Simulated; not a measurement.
HfSiH4Cl2F2: several calculations on one system

## 1. Relaxation

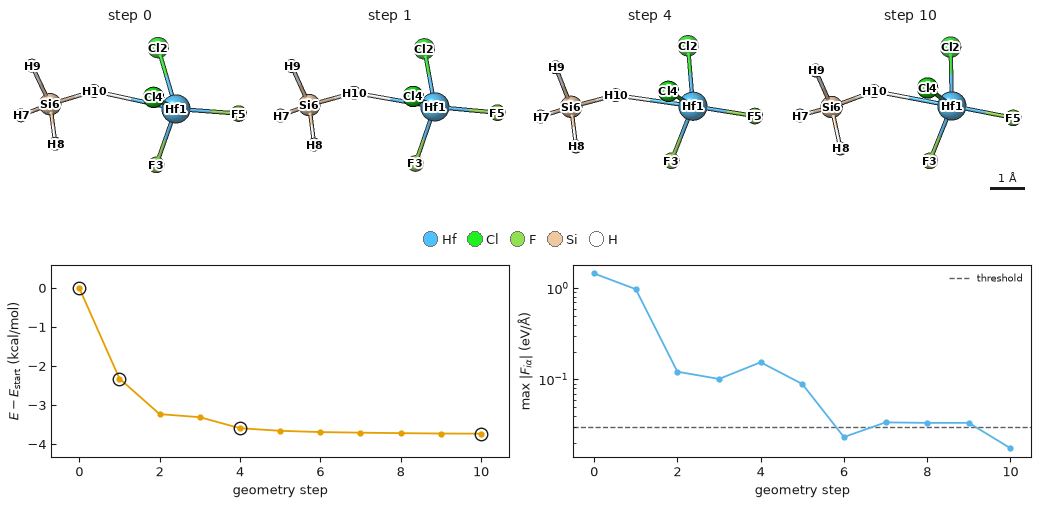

Frames of a relaxation of HfSiH$_{4}$Cl$_{2}$F$_{2}$, marked on the history of the run. A ball-and-stick model, seen from a free direction.

The run was meant to prepare an end point of a later path (reaction) calculation, from a guessed geometry; whether the relaxed structure still is that end point isn't judged here.

Computed with an electronic-structure code, RKS PBE-D4/def2-SVP. (no spin polarisation; force threshold 0.03 eV/Å; at most 50 steps)

What happens along the run?

Answer. Over 10 geometry steps the energy falls by 3.73 kcal/mol. Largest force component: 1.5 eV/Å at the start, 0.018 eV/Å at the end. Cl2 moves most after the best rigid fit: 0.38 Å. Largest moves by element: Cl 0.38 Å, H 0.25 Å, F 0.25 Å, Hf 0.16 Å, Si 0.11 Å. Near-neighbour distances that change, for instance: Hf1–H10 2.573 → 2.432 Å, Hf1–Cl2 2.472 → 2.359 Å, Si6–H10 1.484 → 1.519 Å, Hf1–Cl4 2.354 → 2.367 Å. Bond angles that change, for instance: Cl2–Hf1–H10 61.5° → 73.8°, F5–Hf1–H10 168.5° → 175.8°, Hf1–H10–Si6 137.8° → 132.8°. From step 0 to 1: Cl2 moves most (0.19 Å), energy −2.32 kcal/mol. From step 1 to 4: Cl4 moves most (0.21 Å), energy −1.27 kcal/mol. From step 4 to 10: H8 moves most (0.18 Å), energy −0.14 kcal/mol.

| step | E − E(0), kcal/mol | largest force component, eV/Å |
| --- | --- | --- |
| 0 | 0.00 | 1.4544 |
| 1 | -2.32 | 0.9789 |
| 2 | -3.23 | 0.1218 |
| 3 | -3.31 | 0.1014 |
| 4 | -3.59 | 0.1545 |
| 5 | -3.66 | 0.0893 |
| 6 | -3.69 | 0.0234 |
| 7 | -3.70 | 0.0338 |
| 8 | -3.72 | 0.0334 |
| 9 | -3.73 | 0.0335 |
| 10 | -3.73 | 0.0176 |

## 2. Relaxation

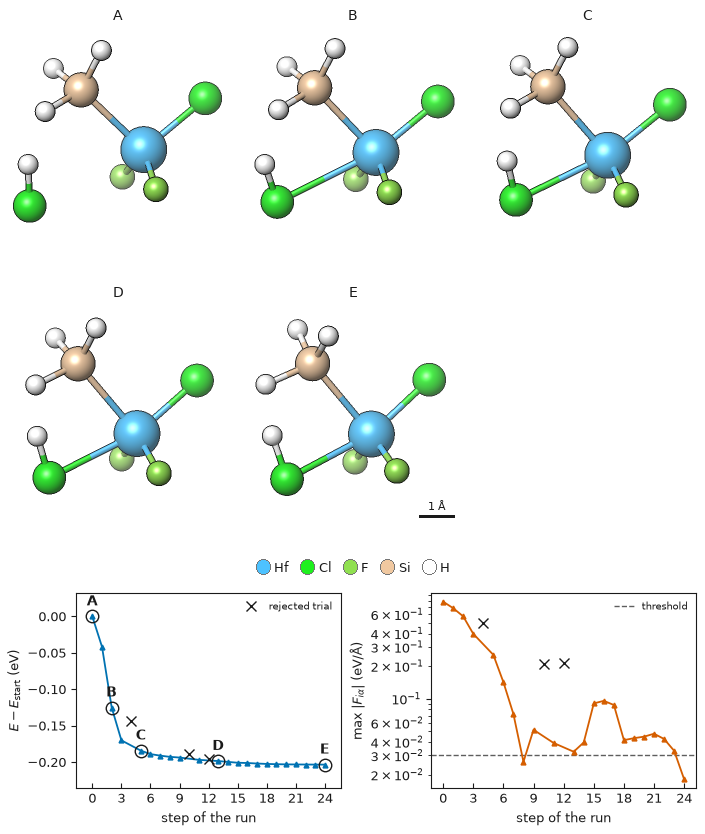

Frames of a relaxation of HfSiH₄Cl₂F₂, marked on the history of the run. Style: ball-and-stick. Shown at a tilt.

The run was meant to prepare an end point of a later path (reaction) calculation, from a guessed geometry; whether the relaxed structure still is that end point isn't judged here.

Level of theory: RKS PBE-D4/def2-SVP. (no spin polarisation; force threshold 0.03 eV/Å; at most 50 steps)

Question: Describe the path.

Answer: Over 21 accepted moves (24 points after the start) the energy falls by 0.203 eV. Largest force component: 0.79 eV/Å at the start, 0.018 eV/Å at the end. The line search rejected the trial steps at points 4, 10, 12 of the run, counted from 0. The forces were under the threshold at step 8 (counted from 0), but the run went on from there. The atom that moves furthest after the best rigid fit is a Cl atom (0.70 Å). Largest moves by element: Cl 0.70 Å, H 0.63 Å, Hf 0.30 Å, F 0.24 Å, Si 0.14 Å. Some distances before and after: Cl–Hf 3.714 → 2.883 Å, H–Hf 3.571 → 3.070 Å, Hf–Si 2.640 → 2.776 Å, H–Si 1.524 → 1.549 Å. New bonds form, among them: Cl–Hf (3.71 → 2.88 Å). Bond angles that change, for instance: F–Hf–Si 105.3° → 114.8°, Cl–Hf–Si 99.4° → 90.7°, F–Hf–Cl 112.1° → 105.2°. Among other motions, groups turn about Hf–Si by about 25°. From step 0 to 2: a Cl atom moves most (0.39 Å), energy −0.125 eV. From step 2 to 5: an H atom moves most (0.23 Å), energy −0.059 eV. From step 5 to 13: an H atom moves most (0.23 Å), energy −0.014 eV. From step 13 to 24: H atoms move most (0.32 Å), energy −0.005 eV.

```
step  E − E(0), eV  largest force component, eV/Å      note
   0        0.0000                         0.7872          
   1       -0.0416                         0.6855          
   2       -0.1250                         0.5761          
   3       -0.1700                         0.3979          
   4       -0.1435                         0.4951  rejected
   5       -0.1841                         0.2545          
   6       -0.1889                         0.1426          
   7       -0.1910                         0.0723          
   8       -0.1927                         0.0262          
   9       -0.1936                         0.0518          
  10       -0.1890                         0.2103  rejected
  11       -0.1968                         0.0392          
  12       -0.1961                         0.2135  rejected
  13       -0.1984                         0.0325          
  14       -0.1996                         0.0396          
  15       -0.2008                         0.0906          
  16       -0.2011                         0.0958          
  17       -0.2019                         0.0876          
  18       -0.2024                         0.0416          
  19       -0.2028                         0.0433          
  20       -0.2030                         0.0448          
  21       -0.2031                         0.0476          
  22       -0.2032                         0.0426          
  23       -0.2033                         0.0331          
  24       -0.2034                         0.0180
```

## 3. Path

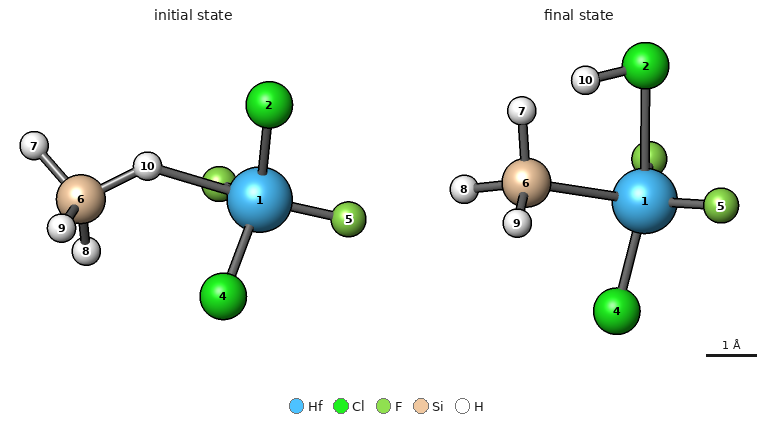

The two relaxed end points of a path for HfSiH₄Cl₂F₂. A ball-and-stick model, seen face on.

Method: RKS PBE-D4/def2-SVP.

Settings: 7 movable images; climbing image; force threshold 0.05 eV/Å; iteration limit 60.

Start:
```xyz
10

Hf   -0.1754   -0.1922    0.1652
Cl   -0.4700   -0.8901    2.3995
F     1.6483   -0.1239   -0.4085
Cl   -1.4942    1.6559   -0.5050
F    -0.8755   -1.6381   -0.8532
Si    1.3379    2.9333    1.2530
H     2.5907    3.0948    2.0609
H     1.6283    3.0486   -0.2118
H     0.2779    3.9010    1.6829
H     0.8209    1.5377    1.5549
```

End:
```xyz
10

Hf   -0.0856    0.3534   -0.1978
Cl    1.2065   -0.4590    2.2481
F     1.2830   -0.7425   -0.9673
Cl   -0.9713    1.5791   -1.9920
F    -1.6006   -0.4425    0.6597
Si    0.8261    2.6889    0.9929
H     1.5469    2.3601    2.3245
H     1.8778    3.4565    0.2281
H    -0.2374    3.6704    1.4270
H     1.4436    0.8624    2.4148
```

Predict the minimum-energy path and its barrier.

Forward barrier 1.90 eV, backward barrier 0.10 eV, with image 6 at the top; the reaction energy is +1.80 eV. Breaking: Si6–H10 (1.52 → 2.12 at the top → 2.40 Å). Forming: Cl2–H10 (2.88 → 1.39 at the top → 1.35 Å), Hf1–Si6 (3.64 → 2.82 at the top → 2.78 Å). The band is converged.

Energies of the converged images:

```tsv
image	path (Å)	E (eV)
0	0.00	0.000
1	1.09	0.008
2	2.17	0.045
3	3.26	0.194
4	4.34	0.322
5	5.42	0.812
6	6.50	1.903
7	6.84	1.851
8	7.19	1.800
```

The geometry at the top of the path:

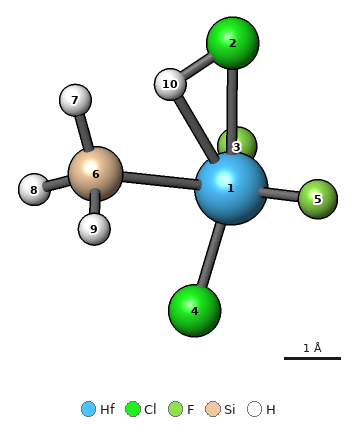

Cost: 6.4 min on 4 threads of Intel(R) Xeon(R) Platinum 8259CL CPU @ 2.50GHz (Skylake/Cascade Lake) (shared host), peak memory 0.25 GiB.
